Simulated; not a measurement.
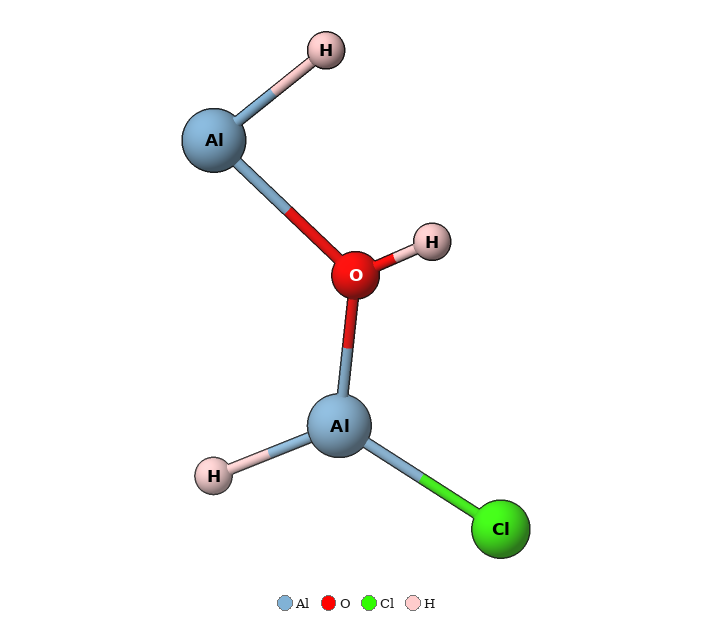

Ball-and-stick drawing of a structure.

Computed geometry: PBE0-D4/def2-TZVP optimisation. No frequency run is at hand to confirm it as a minimum.

Give the formula.

Answer. Al₂ClH₃O, 7 atoms: 2 aluminium, 1 chlorine, 3 hydrogen and 1 oxygen.

How many atoms are distinct by symmetry?

Answer. 7: 1 Al, 1 O, 1 Al, 1 Cl, 1 H, 1 H, 1 H.

Give the symmetry (Schoenflies symbol).

Answer. Cs.

More results for the same structure follow; atom numbers are the same in all pictures, views and colours differ.

**Geometry**

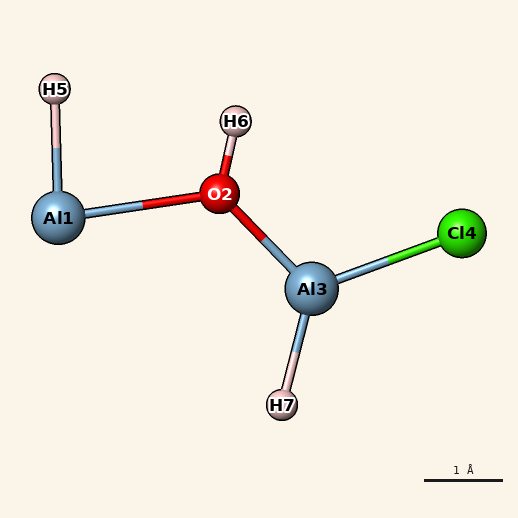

Numbered structure. No frequency run is at hand to confirm it as a minimum.

Give the bond lengths.

| bond | length (Å) |
| --- | --- |
| Al1–O2 | 2.122 |
| Al1–H5 | 1.673 |
| O2–Al3 | 1.726 |
| O2–H6 | 0.962 |
| Al3–Cl4 | 2.083 |
| Al3–H7 | 1.555 |

**Electronic properties**

No frequency run is at hand to confirm it as a minimum. Method: RKS PBE0-D4/def2-TZVPP.

Give the HOMO energy (Kohn–Sham orbital) at this level.

Answer. −4.93 eV.

Estimate the dispersion correction.

Answer. −13.3 kJ/mol.

Give the HOMO–LUMO gap at this level.

Answer. 3.36 eV.

**Charges**

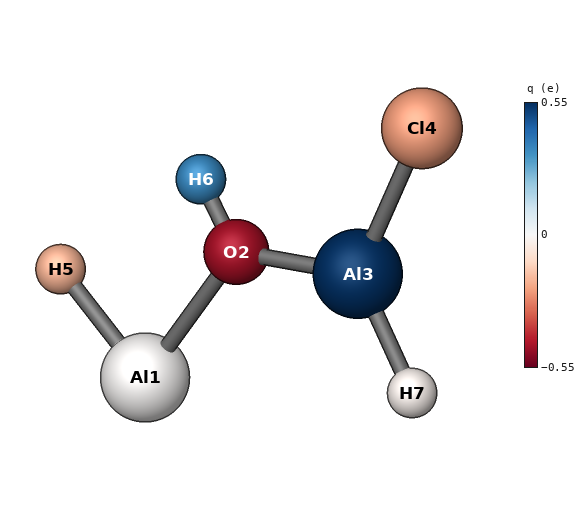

Atoms are coloured by their Mulliken charges. No frequency run is at hand to confirm it as a minimum. Level of theory: RKS PBE0-D4/def2-TZVP.

Give the Mulliken charges atom by atom.

| atom | value (e) |
| --- | --- |
| Al1 | −0.01 |
| O2 | −0.46 |
| Al3 | 0.54 |
| Cl4 | −0.23 |
| H5 | −0.19 |
| H6 | 0.36 |
| H7 | −0.03 |

**Dipole moment**

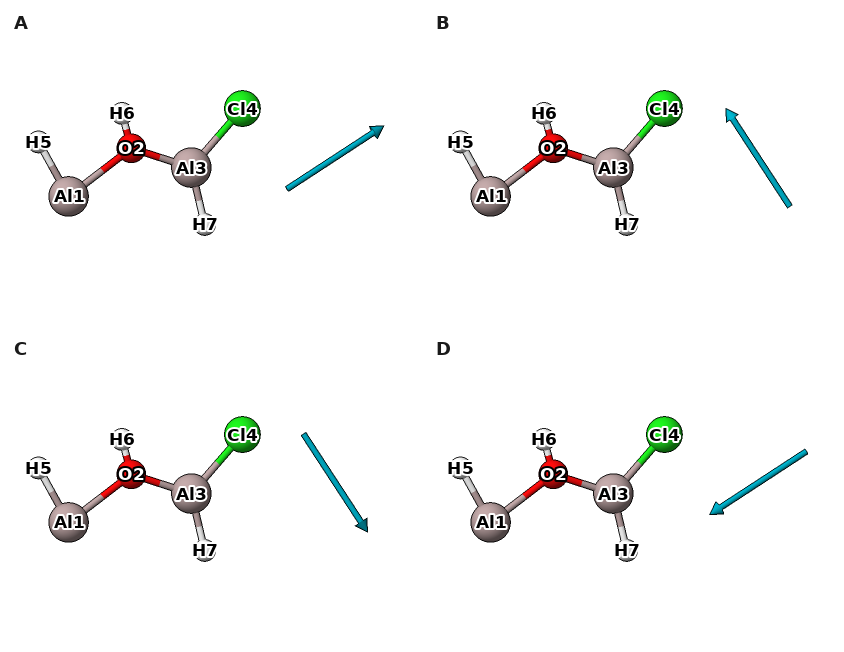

The same molecule four times, each with an arrow. No frequency run is at hand to confirm it as a minimum. Method: RKS PBE0-D4/def2-TZVP.

Which arrow points along the dipole moment, from the negative to the positive end?

Answer. A. The dipole moment is 3.22 D; it points from the side of Al1, H5 to the side of Cl4 (the outermost atoms at the two ends).

Mulliken values depend strongly on the basis set and can even reverse the polarity of a bond.

Wall time of the runs with 7 atoms in the input: PBE0-D4/def2-TZVPP, 2.9 s; PBE0-D4/def2-TZVP, 52 s. They ran on 2 threads of Arm Neoverse V2. Launch command: `dft run in.yaml --threads 2 --pin off --events-out ev --progress --plain --max-ram 4352MiB`. The times give a sense of scale, and aren't a controlled comparison. The hosts were shared with other jobs. The program was a development build.
